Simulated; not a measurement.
Ligand exchange: GaH(CH3)F + SiH3(SH) → GaH(CH3)(SH) + SiH3F

Species: GaH(CH3)F, singlet; SiH3(SH) (sulfanylsilane), singlet; GaH(CH3)(SH), singlet; SiH3F `F[SiH3]`, singlet. The partners trade F for SH: Ga–F and Si–SH bonds give way to Ga–SH and Si–F.

Shapes, held fixed at every level: PBE0-D4/def2-TZVP. Flexible molecules stand in one conformer, not always the lowest. Programs: an electronic-structure code. Electronic energies: no zero-point or thermal term.

```json
{"level": "HF/def2-SVP", "kind": "Hartree–Fock", "ΔE (kJ/mol)": "-64.1", "less CCSD(T)/def2-TZVPP": "+10.5", "core time (sum over the molecules)": "–"}
{"level": "SPW92/def2-TZVPP", "kind": "LDA", "ΔE (kJ/mol)": "-67.3", "less CCSD(T)/def2-TZVPP": "+7.3", "core time (sum over the molecules)": "9.9 s"}
{"level": "PBE-D4/def2-TZVPP", "kind": "GGA", "ΔE (kJ/mol)": "-62.8", "less CCSD(T)/def2-TZVPP": "+11.8", "core time (sum over the molecules)": "16 s"}
{"level": "PBE0-D4/def2-TZVPP", "kind": "global hybrid", "ΔE (kJ/mol)": "-68.0", "less CCSD(T)/def2-TZVPP": "+6.6", "core time (sum over the molecules)": "19 s"}
{"level": "r2SCAN0-D4/def2-TZVPP", "kind": "global hybrid", "ΔE (kJ/mol)": "-72.8", "less CCSD(T)/def2-TZVPP": "+1.8", "core time (sum over the molecules)": "32 s"}
{"level": "wB97M-V/def2-TZVPP", "kind": "range-separated hybrid", "ΔE (kJ/mol)": "-70.6", "less CCSD(T)/def2-TZVPP": "+4.0", "core time (sum over the molecules)": "62 s"}
{"level": "CCSD(T)/def2-SVP", "kind": "coupled cluster or CI", "ΔE (kJ/mol)": "-59.7", "less CCSD(T)/def2-TZVPP": "+14.9", "core time (sum over the molecules)": "14 s"}
{"level": "CCSD(T)/def2-TZVPP", "kind": "coupled cluster or CI", "ΔE (kJ/mol)": "-74.6", "less CCSD(T)/def2-TZVPP": "0.0", "core time (sum over the molecules)": "3.6 min"}
```

The highest level, CCSD(T)/def2-TZVPP, gives ΔE = -74.6 kJ/mol; the levels span -74.6 to -59.7. The column of differences is taken from that level and isn't an error. No measured value is set beside it here. Relativity is left out for Ga unless named. Correlated rows may include outer-core shells of Ga, which these sets cover unevenly. Core time is wall time times threads, on shared x86 and Arm servers, and rough.

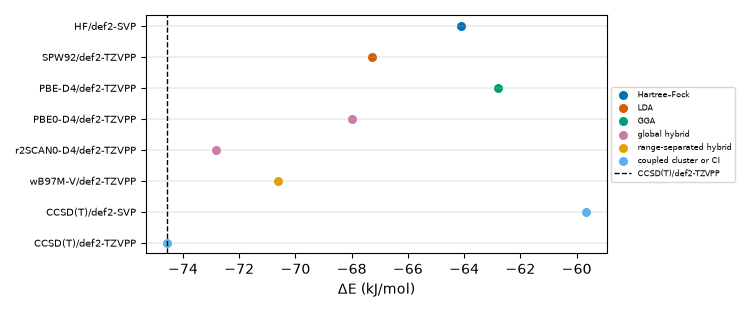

The values of the table, level by level.

Time and hardware: 31 timed runs behind this (inputs of 5 to 8 atoms) needed 0.25 s to 2 min of wall time each (median 2.5 s), on 2 to 4 threads (processor not recorded). For example: CCSD(T)/def2-SVP single point (4 runs), 0.25 to 3.1 s each on 2 to 4 threads; PBE-D4/def2-TZVPP single point (4 runs), 0.65 to 3.4 s each on 2 to 4 threads; PBE0-D4/def2-TZVPP single point (4 runs), 0.55 to 3.9 s each on 2 to 4 threads; wB97M-V/def2-TZVPP single point (4 runs), 2.7 to 12 s each on 2 to 4 threads; CCSD(T)/def2-TZVPP single point (4 runs), 1.4 to 52 s each on 2 to 4 threads; PBE0-D4/def2-TZVP vibrational analysis (3 runs), 7.5 s to 2 min each on 2 threads. This isn't a like-for-like benchmark. The program was a development build.
